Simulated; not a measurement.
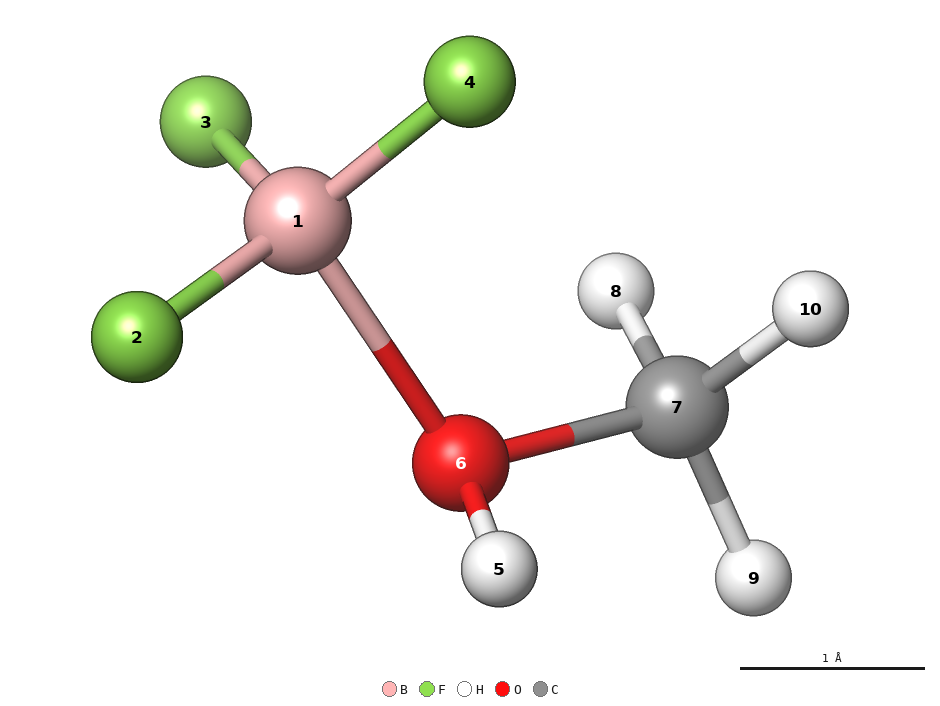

Computed geometry: PBE0-D4/def2-TZVP optimisation.

> How are the neighbours of atom 7 arranged?

C7 has 4 neighbours (O6 at 1.44, H8 at 1.09, H9 at 1.09, H10 at 1.09 Å); the arrangement is tetrahedral.

> How are the neighbours of atom 1 arranged?

B1 has 4 neighbours (F2 at 1.35, F3 at 1.35, F4 at 1.36, O6 at 1.69 Å); the arrangement is tetrahedral.

> How are the neighbours of atom 6 arranged?

O6 has 3 neighbours (B1 at 1.69, H5 at 0.96, C7 at 1.44 Å); the arrangement is trigonal pyramidal.

> What is the dihedral angle F3–B1–O6–C7?

68° in size, that is gauche.

The PBE0-D4/def2-TZVP run behind this (10 atoms in its input) took 32 s (wall time) on 8 threads of Arm Neoverse V1. The host was shared, and the program was a development build.
